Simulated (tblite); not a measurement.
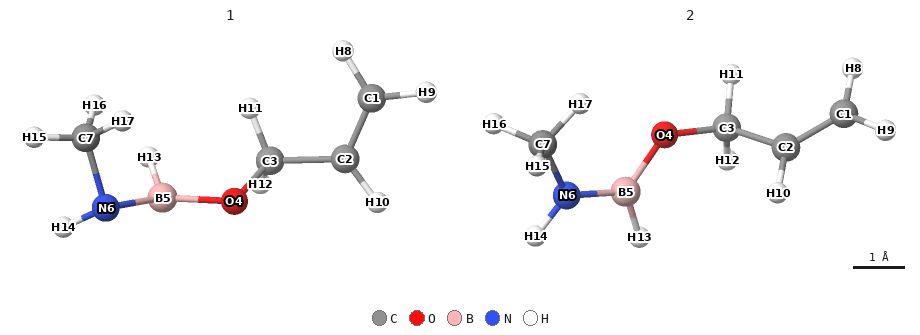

Two geometries of C4H10BNO, drawn at one scale. One is the start of a relaxation, the other its converged end. The picture is a ball-and-stick view, seen at a tilt.

Computed with tblite 0.8.0, GFN2-xTB geometry optimisation, gas phase. 

**Which geometry has the lower energy?**

Structure 2 is the relaxed one. The largest move after the best rigid fit is that of H13, 1.69 Å. Largest moves by element: H 1.69 Å, O 1.52 Å, C 0.71 Å, N 0.49 Å, B 0.21 Å. Some distances before and after: B5–N6 1.536 → 1.395 Å, O4–B5 1.485 → 1.360 Å, N6–H14 1.069 → 1.007 Å, C1–H9 1.104 → 1.076 Å. Among the angles between lasting bonds that change: B5–N6–C7 103.4° → 126.1°, C3–O4–B5 104.8° → 122.4°, B5–N6–H14 105.0° → 120.5°. Among other motions, groups turn about C3–O4 by about 85°. After 153 geometry steps the energy has fallen by 210.2 kJ/mol.

Cost: the GFN2-xTB geometry optimisation behind this (17 atoms in its input) took 1.4 s of wall time on one thread of Arm Neoverse N1, with a peak memory of 0.18 GiB. The host was shared with other jobs.
